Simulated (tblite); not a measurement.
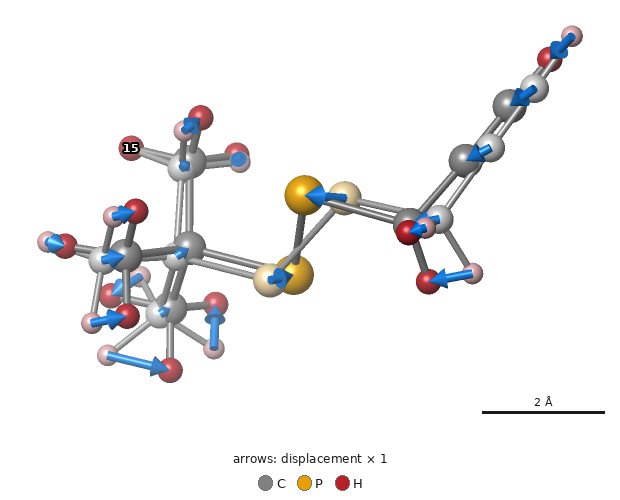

This is a relaxation of C$_{7}$H$_{12}$P$_{2}$. The starting structure is drawn faded, the final one solid; blue arrows show the displacements, at their true length. The two geometries are superimposed by the best rigid fit.

The picture is a ball-and-stick view, seen at a tilt.

Theory: tblite 0.8.0, GFN2-xTB geometry optimisation, gas phase. 

**Describe the change and its energy.**

After 166 geometry steps the energy has fallen by 1.682 eV. The atom that moves furthest after the best rigid fit is an H atom (1.07 Å). Largest moves by element: H 1.07 Å, P 0.82 Å, C 0.58 Å. Near-neighbour distances that change, for instance: P–P 1.974 → 2.029 Å, C–P 1.860 → 1.897 Å, C–H 1.127 → 1.095 Å, C–C 1.503 → 1.530 Å. Among the angles between lasting bonds that change: C–P–P 125.9° → 98.0°, P–P–C 124.4° → 101.1°, P–C–C 113.6° → 106.7°. Groups turn about C–P by about 45°, C–C by about 45°, C–P by about 45°.

Cost: the GFN2-xTB geometry optimisation behind this (21 atoms in its input) took 1.8 s on one thread of Intel Xeon Platinum 8488C, with a peak memory of 0.18 GiB. The host was shared with other jobs.
